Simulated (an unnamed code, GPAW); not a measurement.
# A 10-layer slab of Cu(110): converging a work function

Aim: the settings at which the work function of a 10-layer slab of Cu(110) stops moving.

Program: GPAW 26.7.0 and the unnamed code. Level of theory: unnamed-code plane waves; slab in vacuum with a dipole correction, relaxation, in the first sound run; inputs show where later runs differ. Results are calculated unless marked as measured.

### 1. The structure

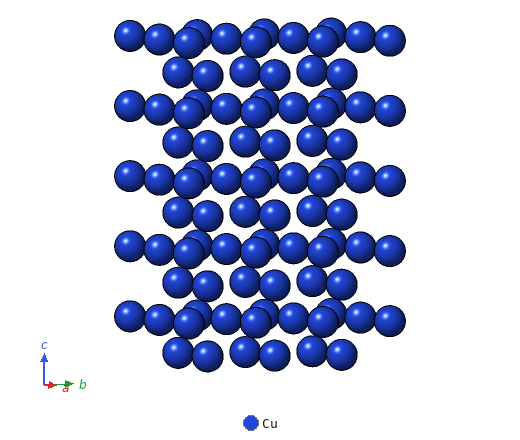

The starting structure, seen from the side, with the c axis up (copper blue). 2×3×1 cells are drawn. Some periodic images of atoms are drawn too.

The cell holds 10 atoms: 10 Cu. Its edges and angles: a = 3.610 Å, b = 2.553 Å, c = 27.487 Å, α = 90.0°, β = 90.0°, γ = 90.0°. Vacuum lies along c.

### 2. Relaxation

Forces are removed first; all later runs use this geometry. The lowest 5 atoms are held at bulk positions and keep their forces.

The input, input.yaml:

```yaml
crystal:
  lattice:
    - [3.61, 0.0, 0.0]
    - [0.0, 2.5526554801, 0.0]
    - [0.0, 0.0, 27.4869496604]
  atoms:
    - { symbol: Cu, position: [0.5, 0.5, 0.2910472096] }
    - { symbol: Cu, position: [0.0, 0.0, 0.337481163] }
    - { symbol: Cu, position: [0.5, 0.5, 0.3839151165] }
    - { symbol: Cu, position: [0.0, 0.0, 0.4303490699] }
    - { symbol: Cu, position: [0.5, 0.5, 0.4767830233] }
    - { symbol: Cu, position: [0.0, 0.0, 0.5232169767] }
    - { symbol: Cu, position: [0.5, 0.5, 0.5696509301] }
    - { symbol: Cu, position: [0.0, 0.0, 0.6160848835] }
    - { symbol: Cu, position: [0.5, 0.5, 0.662518837] }
    - { symbol: Cu, position: [0.0, 0.0, 0.7089527904] }
kpoints:
  mp_grid: { grid: [9, 12, 1] }
hamiltonian:
  xc: pbe
scf:
  occupations: { method: fermi_dirac, width: 0.1 }
efield:
  axis: 3
  dipole_correction: true
  ramp_width: 0.05
relax:
  f_tol: 0.02
  max_steps: 60
  constraints: [{ sites: [0, 1, 2, 3, 4] }]
output:
  write_potential: true
  write_density: true
  volumetric_format: npy
```

On the command line:

```bash
$ dft run input.yaml --threads 4 --pin off --max-ram 8192MiB --backend cpu --events-out ev --progress --plain --runs-dir out
```

Numbers of over 12 decimals in the logs are rounded to 6 here.

Log:

```text
Engine: dft, aarch64-unknown-linux-gnu
Pseudopotentials: kind: paw
Pseudopotential: Cu, paw, valence charge 19, recommended cutoff 420 eV (normal), Cu.paw
Functional definition: PBE
  parameter kappa = 0.804
  parameter beta = 0.066725
  exchange = pbe_x(kappa = kappa, mu = beta*pi^2/3)
  correlation = pbe_c(beta = beta)
Crystal: 10 atoms, lattice volume = 253.295 Å³
Basis set: ecut = 420 eV, 4955 PW (Γ), exchange–correlation on 50×36×384 points (8 copies of the dense FFT grid, shifted against one another)
Bands: 114, of which v1, the nominal top of the filled ones, is band 95 counted from 1 (94 counted from 0)
Symmetry: 4 space group operations
k-points: 35 of 108
Non-local potential: Cu, projectors of the file, l = 0: 3, l = 1: 2, l = 2: 3, l = 3: 1
PAW form: soft (Blöchl's): semilocal exchange-correlation on the pseudo side does not see the compensation charge
PAW one-centre angular grid: Cu, 590 points (default); XC on 64 Gauss nodes
Initial density: superposition of atomic densities (neutral atoms: chi_scale 0, normalization atom), corrected by the library's trained network
Initial wavefunctions: pseudopotential atomic-orbital guess
Functional: x = pbe(κ = 0.804, μ = 0.219515), c = pbe(β = 0.066725)
SCF iter   1: F=—  HF=-66249.932011 eV  |F-HF|=—  |Δ(HF+E_count)|=         —  Δρ=2.27e-3  dr2=1.79e-1  ethr=1.77e-3  p=0.000 e·Å  D=2.66e-14 V/Å  ΔV_dip=-0.00 eV  dr2_dipole=8.96e-9  V_vac-E_F(+/−)=4.22/4.22 eV  ⟨swp⟩=6.4  Hψ=15805  notcnv=0  defer=147
efield: sawtooth ramp at fractional position 0.9750 (placed from the atoms, in the widest stretch of the axis that holds none; the zero of the levels goes with the place), width 0.0500; the density the first Hamiltonian is built on has a dipole p = 0.000 e·Å; the dipole correction subtracts the counter field D = 2.66e-14 V/Å, which shifts the + side's vacuum level by -0.00 eV against the − side's; the planar-averaged density in the ramp window peaks in size at 1.0e-5 e/Å³
preconditioner: auto → LDOS  [metal: Δε(μ)=0.011 eV  Ē_g=8.453 eV  σ=0.100 eV  W_gap=0.03  n_scr=70 (ndim 8)  ℏωp=24.5 eV  f_vac=0.500  D(μ)=3.54/eV (n_scr^D=12)  β→1.0]
SCF iter   2: F=—  HF=-66249.930693 eV  |F-HF|=—  |Δ(HF+E_count)|=   1.32e-3  Δρ=2.06e-3  dr2=7.32e-3  ethr=9.42e-5  p=0.000 e·Å  D=1.94e-5 V/Å  ΔV_dip=-0.00 eV  dr2_dipole=5.86e-9  V_vac-E_F(+/−)=4.41/4.41 eV  ⟨swp⟩=2.3  Hψ=5567  notcnv=0  defer=234
SCF iter   3: F=—  HF=-66249.932257 eV  |F-HF|=—  |Δ(HF+E_count)|=   1.56e-3  Δρ=2.25e-3  dr2=7.42e-3  ethr=3.85e-6  p=-0.000 e·Å  D=-4.41e-6 V/Å  ΔV_dip=0.00 eV  dr2_dipole=2.85e-7  V_vac-E_F(+/−)=4.39/4.39 eV  ⟨swp⟩=2.2  Hψ=7188  notcnv=0  defer=234
SCF iter   4: F=—  HF=-66249.931165 eV  |F-HF|=—  |Δ(HF+E_count)|=   1.09e-3  Δρ=8.33e-4  dr2=1.35e-3  ethr=3.85e-6  p=0.000 e·Å  D=9.41e-7 V/Å  ΔV_dip=-0.00 eV  dr2_dipole=1.91e-7  V_vac-E_F(+/−)=4.40/4.40 eV  ⟨swp⟩=2.0  Hψ=6211  notcnv=0  defer=232
SCF iter   5: F=—  HF=-66249.930945 eV  |F-HF|=—  |Δ(HF+E_count)|=   2.21e-4  Δρ=2.48e-4  dr2=1.07e-4  ethr=7.10e-7  p=0.000 e·Å  D=5.82e-6 V/Å  ΔV_dip=-0.00 eV  dr2_dipole=3.15e-8  V_vac-E_F(+/−)=4.41/4.41 eV  ⟨swp⟩=2.3  Hψ=5818  notcnv=0  defer=229
SCF iter   6: F=-66249.930929 eV  HF=-66249.930929 eV  |F-HF|=5.52e-7  |Δ(HF+E_count)|=   1.54e-5  Δρ=5.06e-5  dr2=6.03e-6  ethr=5.26e-9  p=0.000 e·Å  D=1.87e-6 V/Å  ΔV_dip=-0.00 eV  dr2_dipole=1.25e-9  V_vac-E_F(+/−)=4.41/4.41 eV  ⟨swp⟩=10.9  Hψ=37435  notcnv=0
SCF 1 converged in 6 iterations: F = -66249.930929 eV  dr2 = 6.03e-6
  greatest PAW one-centre occupation: 1.000 electrons in one spin orbital (limit 2), on the Cu atom at site 0 (counted from 0), in its partial waves of l = 0
relax step   1: F+E_penalty+E_count = -66249.93092878 eV  Δ(F+E_penalty+E_count) = +0.000e0 eV  max|allowed force component| = 4.158e-1 eV/Å  Δτ_max = 0.0000 Å  (6 SCF iters, dr2 threshold 1.00e-5 eV, accepted)
Initial density: handed on by an earlier stage of this run
Initial wavefunctions: those handed on with the density
iter 1 solved again at ethr=1.70e-6 eV; its pass at ethr=3.10e-3 eV (dr2=3.23e-3 eV) is discarded
SCF iter   1: F=—  HF=-66249.944551 eV  |F-HF|=—  |Δ(HF+E_count)|=         —  Δρ=1.63e-3  dr2=3.19e-3  ethr=1.70e-6  p=0.000 e·Å  D=1.30e-6 V/Å  ΔV_dip=-0.00 eV  dr2_dipole=1.99e-5  V_vac-E_F(+/−)=4.41/4.41 eV  ⟨swp⟩=3.0  Hψ=13124  notcnv=0  defer=281
efield: sawtooth ramp at fractional position 0.9750 (handed on by an earlier solve), width 0.0500; the density the first Hamiltonian is built on has a dipole p = 0.000 e·Å; the dipole correction subtracts the counter field D = 1.30e-6 V/Å, which shifts the + side's vacuum level by -0.00 eV against the − side's; the planar-averaged density in the ramp window peaks in size at 1.1e-5 e/Å³
preconditioner: auto → LDOS  [metal: Δε(μ)=0.030 eV  Ē_g=8.549 eV  σ=0.100 eV  W_gap=0.07  n_scr=70 (ndim 8)  ℏωp=24.5 eV  f_vac=0.500  D(μ)=3.54/eV (n_scr^D=12)  β→1.0]
SCF iter   2: F=—  HF=-66249.943663 eV  |F-HF|=—  |Δ(HF+E_count)|=   8.87e-4  Δρ=1.35e-3  dr2=3.26e-3  ethr=1.68e-6  p=-0.001 e·Å  D=-7.97e-4 V/Å  ΔV_dip=0.02 eV  dr2_dipole=1.36e-4  V_vac-E_F(+/−)=4.44/4.41 eV  ⟨swp⟩=2.0  Hψ=7007  notcnv=0  defer=281
SCF iter   3: F=—  HF=-66249.943821 eV  |F-HF|=—  |Δ(HF+E_count)|=   1.58e-4  Δρ=1.59e-3  dr2=4.02e-3  ethr=1.68e-6  p=-0.000 e·Å  D=-3.00e-5 V/Å  ΔV_dip=0.00 eV  dr2_dipole=1.18e-4  V_vac-E_F(+/−)=4.41/4.41 eV  ⟨swp⟩=2.0  Hψ=6943  notcnv=0  defer=281
SCF iter   4: F=—  HF=-66249.943208 eV  |F-HF|=—  |Δ(HF+E_count)|=   6.13e-4  Δρ=7.27e-4  dr2=8.87e-4  ethr=1.68e-6  p=-0.000 e·Å  D=-1.68e-4 V/Å  ΔV_dip=0.00 eV  dr2_dipole=3.58e-5  V_vac-E_F(+/−)=4.42/4.41 eV  ⟨swp⟩=2.0  Hψ=4984  notcnv=0  defer=281
SCF iter   5: F=—  HF=-66249.943063 eV  |F-HF|=—  |Δ(HF+E_count)|=   1.45e-4  Δρ=2.05e-4  dr2=6.68e-5  ethr=4.67e-7  p=-0.000 e·Å  D=-3.12e-4 V/Å  ΔV_dip=0.01 eV  dr2_dipole=3.82e-6  V_vac-E_F(+/−)=4.42/4.41 eV  ⟨swp⟩=2.0  Hψ=5848  notcnv=0  defer=281
SCF iter   6: F=-66249.943047 eV  HF=-66249.943048 eV  |F-HF|=1.26e-6  |Δ(HF+E_count)|=   1.49e-5  Δρ=2.73e-5  dr2=1.23e-6  ethr=5.69e-9  p=-0.000 e·Å  D=-3.29e-4 V/Å  ΔV_dip=0.01 eV  dr2_dipole=4.85e-8  V_vac-E_F(+/−)=4.42/4.41 eV  ⟨swp⟩=10.9  Hψ=36278  notcnv=0
SCF 2 converged in 6 iterations: F = -66249.943047 eV  dr2 = 1.23e-6
relax step   2: F+E_penalty+E_count = -66249.94304680 eV  Δ(F+E_penalty+E_count) = -1.212e-2 eV  max|allowed force component| = 2.839e-1 eV/Å  Δτ_max = 0.0279 Å  (6 SCF iters, dr2 threshold 1.08e-5 eV, accepted)
[...]
SCF iter   2: F=—  HF=-66249.954990 eV  |F-HF|=—  |Δ(HF+E_count)|=   2.89e-3  Δρ=2.55e-3  dr2=1.36e-2  ethr=6.00e-6  p=-0.003 e·Å  D=-2.13e-3 V/Å  ΔV_dip=0.06 eV  dr2_dipole=1.35e-3  V_vac-E_F(+/−)=4.48/4.42 eV  ⟨swp⟩=2.5  Hψ=8214  notcnv=0  defer=281
SCF iter   3: F=—  HF=-66249.954128 eV  |F-HF|=—  |Δ(HF+E_count)|=   8.63e-4  Δρ=2.15e-3  dr2=6.96e-3  ethr=6.00e-6  p=-0.001 e·Å  D=-7.63e-4 V/Å  ΔV_dip=0.02 eV  dr2_dipole=3.74e-5  V_vac-E_F(+/−)=4.44/4.41 eV  ⟨swp⟩=2.2  Hψ=6969  notcnv=0  defer=281
SCF iter   4: F=—  HF=-66249.952787 eV  |F-HF|=—  |Δ(HF+E_count)|=   1.34e-3  Δρ=3.54e-4  dr2=2.11e-4  ethr=3.66e-6  p=-0.002 e·Å  D=-1.08e-3 V/Å  ΔV_dip=0.03 eV  dr2_dipole=1.29e-7  V_vac-E_F(+/−)=4.44/4.42 eV  ⟨swp⟩=2.0  Hψ=5851  notcnv=0  defer=281
SCF iter   5: F=—  HF=-66249.952786 eV  |F-HF|=—  |Δ(HF+E_count)|=   1.40e-6  Δρ=2.31e-4  dr2=7.77e-5  ethr=1.11e-7  p=-0.002 e·Å  D=-1.21e-3 V/Å  ΔV_dip=0.03 eV  dr2_dipole=6.27e-7  V_vac-E_F(+/−)=4.45/4.41 eV  ⟨swp⟩=2.7  Hψ=7045  notcnv=0  defer=281
SCF iter   6: F=-66249.952768 eV  HF=-66249.952770 eV  |F-HF|=2.32e-6  |Δ(HF+E_count)|=   1.57e-5  Δρ=3.90e-5  dr2=3.38e-6  ethr=2.65e-9  p=-0.002 e·Å  D=-1.22e-3 V/Å  ΔV_dip=0.03 eV  dr2_dipole=3.98e-7  V_vac-E_F(+/−)=4.45/4.41 eV  ⟨swp⟩=10.7  Hψ=36217  notcnv=0
SCF 3 converged in 6 iterations: F = -66249.952768 eV  dr2 = 3.38e-6
relax step   3: F+E_penalty+E_count = -66249.95276795 eV  Δ(F+E_penalty+E_count) = -9.721e-3 eV  max|allowed force component| = 4.808e-3 eV/Å  Δτ_max = 0.0551 Å  (6 SCF iters, dr2 threshold 5.04e-6 eV, accepted)
iter 1 solved again at ethr=1.78e-9 eV; its pass at ethr=3.10e-3 eV (dr2=3.39e-6 eV) is discarded
SCF iter   1: F=—  HF=-66249.952760 eV  |F-HF|=—  |Δ(HF+E_count)|=         —  Δρ=3.90e-5  dr2=3.39e-6  ethr=1.78e-9  p=-0.002 e·Å  D=-1.22e-3 V/Å  ΔV_dip=0.03 eV  dr2_dipole=3.99e-7  V_vac-E_F(+/−)=4.45/4.41 eV  ⟨swp⟩=1.0  Hψ=9600  notcnv=0  defer=281
efield: sawtooth ramp at fractional position 0.9750 (handed on by an earlier solve), width 0.0500; the density the first Hamiltonian is built on has a dipole p = -0.002 e·Å; the dipole correction subtracts the counter field D = -1.22e-3 V/Å, which shifts the + side's vacuum level by +0.03 eV against the − side's; the planar-averaged density in the ramp window peaks in size at 9.6e-6 e/Å³
preconditioner: auto → LDOS  [metal: Δε(μ)=0.015 eV  Ē_g=8.549 eV  σ=0.100 eV  W_gap=0.04  n_scr=70 (ndim 8)  ℏωp=24.5 eV  f_vac=0.500  D(μ)=3.56/eV (n_scr^D=12)  β→1.0]
SCF iter   2: F=—  HF=-66249.952779 eV  |F-HF|=—  |Δ(HF+E_count)|=   1.87e-5  Δρ=1.54e-4  dr2=4.00e-5  ethr=1.78e-9  p=-0.002 e·Å  D=-1.25e-3 V/Å  ΔV_dip=0.03 eV  dr2_dipole=1.89e-6  V_vac-E_F(+/−)=4.45/4.41 eV  ⟨swp⟩=3.0  Hψ=8192  notcnv=0  defer=281
SCF iter   3: F=—  HF=-66249.952772 eV  |F-HF|=—  |Δ(HF+E_count)|=   6.64e-6  Δρ=1.17e-5  dr2=9.01e-7  ethr=1.78e-9  p=-0.002 e·Å  D=-1.22e-3 V/Å  ΔV_dip=0.03 eV  dr2_dipole=2.78e-7  V_vac-E_F(+/−)=4.45/4.41 eV  ⟨swp⟩=2.7  Hψ=7400  notcnv=0  defer=281
SCF iter   4: F=—  HF=-66249.952772 eV  |F-HF|=—  |Δ(HF+E_count)|=   2.22e-7  Δρ=2.25e-5  dr2=7.92e-7  ethr=4.74e-10  p=-0.002 e·Å  D=-1.23e-3 V/Å  ΔV_dip=0.03 eV  dr2_dipole=1.90e-8  V_vac-E_F(+/−)=4.45/4.41 eV  ⟨swp⟩=2.0  Hψ=5885  notcnv=0  defer=281
SCF iter   5: F=—  HF=-66249.952772 eV  |F-HF|=—  |Δ(HF+E_count)|=   1.07e-7  Δρ=8.00e-6  dr2=1.02e-7  ethr=4.17e-10  p=-0.002 e·Å  D=-1.23e-3 V/Å  ΔV_dip=0.03 eV  dr2_dipole=3.78e-10  V_vac-E_F(+/−)=4.45/4.41 eV  ⟨swp⟩=2.0  Hψ=6454  notcnv=0  defer=281
SCF iter   6: F=-66249.952772 eV  HF=-66249.952772 eV  |F-HF|=1.86e-8  |Δ(HF+E_count)|=   1.01e-8  Δρ=9.46e-7  dr2=1.49e-9  ethr=5.26e-11  p=-0.002 e·Å  D=-1.23e-3 V/Å  ΔV_dip=0.03 eV  dr2_dipole=7.75e-11  V_vac-E_F(+/−)=4.45/4.41 eV  ⟨swp⟩=10.1  Hψ=28566  notcnv=0
SCF 4 converged in 6 iterations: F = -66249.952772 eV  dr2 = 1.49e-9
relax step   4: F+E_penalty+E_count = -66249.95277210 eV  Δ(F+E_penalty+E_count) = -4.149e-6 eV  max|allowed force component| = 5.388e-3 eV/Å  Δτ_max = 0.0000 Å  (6 SCF iters, accepted)
NSCF: frozen V_eff on 35 k-points
the band table was solved once a step of the walk had ended and its energy, with any forces and stress, was formed, with the checks that follow a solve (20319 applications of the Hamiltonian). They found nothing against the state; the energy, forces and stress were not computed again (output.eigenvalues in the input reference)
WARN: The output density's exchange-correlation potential varies sharply where the density is thin. Do not read a vacuum level from v_tot or v_xc, or from such a field of the output density. On a cell that repeats whose density bears no net charge and no dipole along the vacuum's axis use v_es (v_loc + v_h of the components); under efield.dipole_correction with no amplitude use v_es + v_field, which holds any externa [...]
SCF converged after 6 iterations
Free energy (F): -66249.952772 eV
Harris-Foulkes:  -66249.952772 eV  (|F-HF|=1.86e-8)
Internal energy: -66249.837417 eV  (E = F + TS)
E sigma→0 (E₀):  -66249.895094 eV
Entropy (-TS):   -0.115355 eV (-11.536 meV/atom)
Fermi energy:    5.475843 eV
Dipole field:    D = -0.001236 V/Å  (p = -0.001731 e·Å, saw-weighted, corrected)
Work function:   Φ+ = 4.4487 eV   Φ− = 4.4147 eV
Levels:          The Fermi level and band energies are counted from a zero that moves with the ramp; work functions are not
--- Per-component energies (eV) ---
  E_band       = -5713.085673
  E_kinetic    = 2997.235022
  E_local      = -507002.117884  (includes V_loc(G=0)·N_el)
  E_nonlocal   = 3908.003953
  E_hartree    = 250034.488443
  E_xc         = -891.229243
  E_vxc        = -1149.696834  (∫ρ·V_xc dr)
  E_paw        = -16637.970641  (= ΣΔE_a)
  E_vpaw       = -4535.490431  (= ΣTr[D̂ρ^β])
  E_aug_tail   = 0.002824  (compensation charges beyond the density's cutoff)
  E_efield     = 0.000001  (sawtooth field / dipole correction)
  E_vefield    = 0.002499  (∫n·V_field dr)
  E_ewald      = 201341.750108
  E_smearing   = -0.115355  (= −TS)
  E_closure    = 0.000000  (closes the sum)
  Σ components = -66249.952772   (vs F -66249.952772, Δ=0.00e0)
--- Forces (eV/Å), atoms counted from 1 ---
  atom   1  Cu     0.00000000     0.00000000     0.30977459
  atom   2  Cu     0.00000000     0.00000000    -0.41443979
  atom   3  Cu     0.00000000     0.00000000    -0.00129850
  atom   4  Cu     0.00000000     0.00000000     0.00938167
  atom   5  Cu     0.00000000     0.00000000     0.08932625
  atom   6  Cu     0.00000000     0.00000000    -0.00273558
  atom   7  Cu     0.00000000     0.00000000     0.00264965
  atom   8  Cu     0.00000000     0.00000000    -0.00231030
  atom   9  Cu     0.00000000     0.00000000     0.00428140
  atom  10  Cu     0.00000000     0.00000000     0.00538800
  max |Σ_I F_I| component: 1.74e-5 eV/Å
--- Band table (eV; the first three rows and the last of 35) ---
  k-point 0: bands = [... 91 lower, 3.9515, 4.0996, 4.1171, 4.2428, 5.0415, 6.3847, 7.4215, 8.0444, ... 15 higher]
  k-point 1: bands = [... 91 lower, 3.9646, 4.0400, 4.1005, 4.2908, 5.1434, 6.5298, 7.8043, 8.2012, ... 15 higher]
  k-point 2: bands = [... 91 lower, 3.9851, 4.0559, 4.0819, 4.4115, 5.4468, 6.9462, 8.6471, 8.7689, ... 15 higher]
  k-point 34: bands = [... 91 lower, 5.1206, 6.1892, 6.2033, 7.5181, 7.5219, 8.9507, 8.9848, 9.4468, ... 15 higher]
--- Relaxed structure (4 steps of the walk, 4 accepted, 0 SCFs on fresh bases) ---
  F+E_penalty+E_count = -66249.95277210 eV   max|allowed force component| = 5.388e-3 eV/Å
  atoms:
    - { symbol: Cu, position: [0.5, 0.5, 0.2910472096] }
    - { symbol: Cu, position: [0.0, 0.0, 0.337481] }
    - { symbol: Cu, position: [0.5, 0.5, 0.383915] }
    - { symbol: Cu, position: [0.0, 0.0, 0.430349] }
    - { symbol: Cu, position: [0.5, 0.5, 0.4767830233] }
    - { symbol: Cu, position: [0.0, 0.0, 0.523518] }
    - { symbol: Cu, position: [0.5, 0.5, 0.570589] }
    - { symbol: Cu, position: [0.0, 0.0, 0.616713] }
    - { symbol: Cu, position: [0.5, 0.5, 0.665538] }
    - { symbol: Cu, position: [0.0, 0.0, 0.707935] }
```

The job ended after 2.1 min (4 threads of Arm Neoverse V1, shared host; peak memory 1.3 GiB).

Step by step:

| step | energy less that of the first step (eV) | largest force component (eV/Å) |
| --- | --- | --- |
| 1 | 0.0000 | 0.4158 |
| 2 | -0.0121 | 0.2839 |
| 3 | -0.0218 | 0.0048 |
| 4 | -0.0218 | 0.0054 |

The run keeps the 4 symmetry operations that it works with, so distortions that break them were not tested.

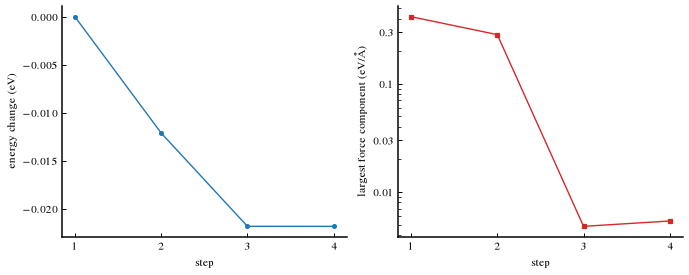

Energy and largest force along the relaxation.

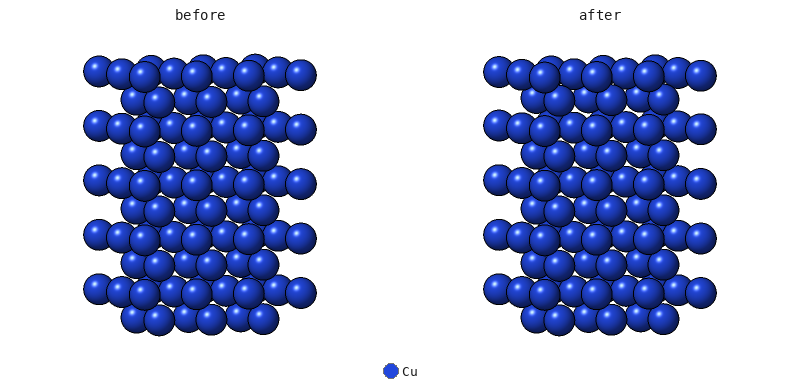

The structure before and after the relaxation, drawn at the same scale.

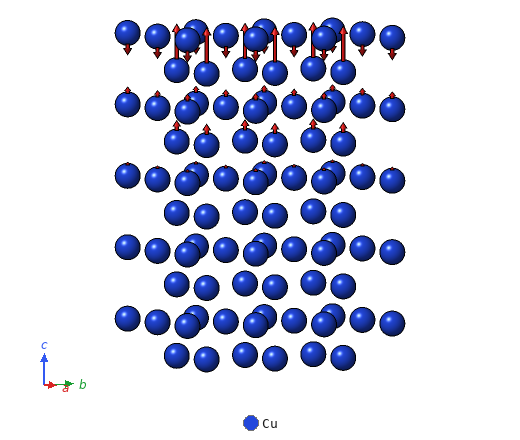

Displacements in the relaxation, exaggerated; the longest in the cell stands for 0.08 Å. 2×3×1 cells are drawn. Some periodic images of atoms are drawn too.

The atoms that moved most (Å):

| atom | dx | dy | dz | length |
| --- | --- | --- | --- | --- |
| Cu9 | 0.000 | 0.000 | 0.083 | 0.083 |
| Cu10 | 0.000 | 0.000 | -0.028 | 0.028 |
| Cu7 | 0.000 | 0.000 | 0.026 | 0.026 |
| Cu8 | 0.000 | 0.000 | 0.017 | 0.017 |
| Cu6 | 0.000 | 0.000 | 0.008 | 0.008 |

Final coordinates:

```cif
data_structure
_symmetry_space_group_name_H-M 'P 1'
_symmetry_Int_Tables_number 1
_cell_length_a 3.6100
_cell_length_b 2.5527
_cell_length_c 27.4869
_cell_angle_alpha 90.000
_cell_angle_beta 90.000
_cell_angle_gamma 90.000
_cell_volume 253.29
loop_
_atom_site_label
_atom_site_type_symbol
_atom_site_fract_x
_atom_site_fract_y
_atom_site_fract_z
_atom_site_occupancy
Cu1 Cu 0.50000 0.50000 0.29105 1
Cu2 Cu 0.00000 0.00000 0.33748 1
Cu3 Cu 0.50000 0.50000 0.38392 1
Cu4 Cu 0.00000 0.00000 0.43035 1
Cu5 Cu 0.50000 0.50000 0.47678 1
Cu6 Cu 0.00000 0.00000 0.52352 1
Cu7 Cu 0.50000 0.50000 0.57059 1
Cu8 Cu 0.00000 0.00000 0.61671 1
Cu9 Cu 0.50000 0.50000 0.66554 1
Cu10 Cu 0.00000 0.00000 0.70793 1
```

This step gave:

* free energy: -66249.9528 eV
* smearing term TS: 0.1154 eV
* symmetry operations: 4
* upper work function: 4.449 eV
* lower work function: 4.415 eV
* dipole along the normal: -0.001731 e·Å
* dipole field: -0.001236 V/Å
* vacuum level above: 9.925 eV
* vacuum level below: 9.891 eV

(Part 1 of 3 ends here.)

[Logs are printed without paths, hosts, clocks, repeated set-up lines and the standing remarks that a program may print on its own settings, such as how far it seeks lower states.]

[Hosts, paths, dates, database ids (printed as entryN), source tags and the programs' standing remarks are cut or masked in the printed files.]
